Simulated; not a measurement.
# 1T-HgBr₂ monolayer from above and from the side

1T-HgBr₂ monolayer; a = 4.061 Å in the plane. Cell and atoms were relaxed with PBE with D3(BJ) dispersion.

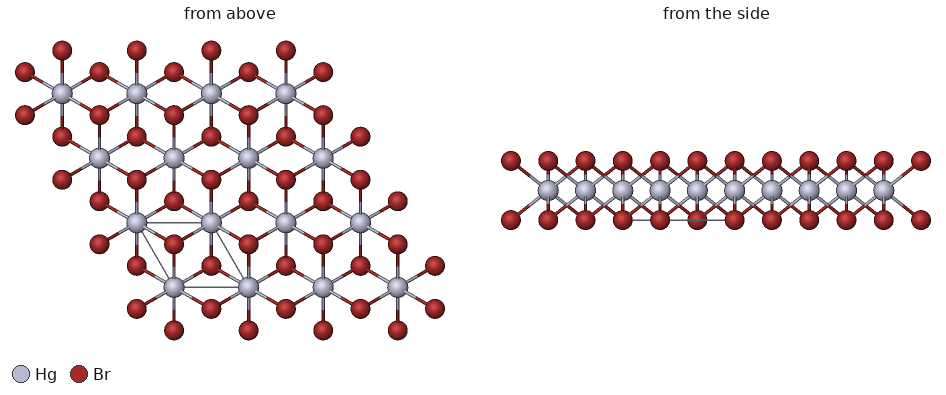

From bottom to top the planes hold Br, Hg, Br, and the layer measures 3.22 Å from the lowest to the highest nuclei. Around each Hg lie six Br, at the corners of an octahedron, 2.84 Å away. Seen from above, the upper and lower neighbours of Hg show at different places, turned by about 60°, which tells the octahedron from a prism.

Measured cost: 60 s on 2 threads of Arm Neoverse V1, shared host (cell relaxation, PBE-D3(BJ), HgBr2, 3 atoms, k-mesh 12×12×1, cutoff 420 eV).
